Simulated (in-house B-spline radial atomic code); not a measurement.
System: the U⁶⁷⁺ ion, configuration [Ar] 3d7 (high spin). Method: scalar-relativistic (spin-free one-electron X2C) r2SCAN0, spin-polarised, spherical density, exact exchange averaged over the configuration, Fermi nucleus, basis-set limit; computed with an in-house B-spline radial code. Radial functions and radii carry no picture-change correction.

```
Z = 92
electrons = 25.0
configuration = [Ar] 3d7
hamiltonian = x2c
method = r2scan0
spin_polarised = True
nucleus = fermi
rms_radius = 5.8571
mass_number = 238
atomic_mass = 238.050786936
speed_of_light = 137.035999084
exact_exchange = averaged over the configuration
```

Launched within a batch that task.json describes:
```bash
python run_scf.py task.json out
```

Wanted: the number of electrons inside radius r (solid) and the radial density 4πr²ρ (dashed).

The count levels off at 25 electrons. Half of them lie within 0.0949 bohr, 90 % within 0.189 bohr and 99 % within 0.270 bohr. The radial density has minima at 0.017 and 0.082 bohr, where the count stands at 2.0 and 11.1; these part the shells that the density resolves.

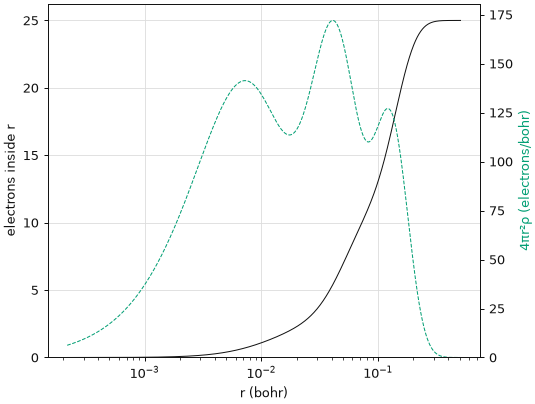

Time and hardware: the run behind this needed 0.61 s on one thread (processor not recorded).
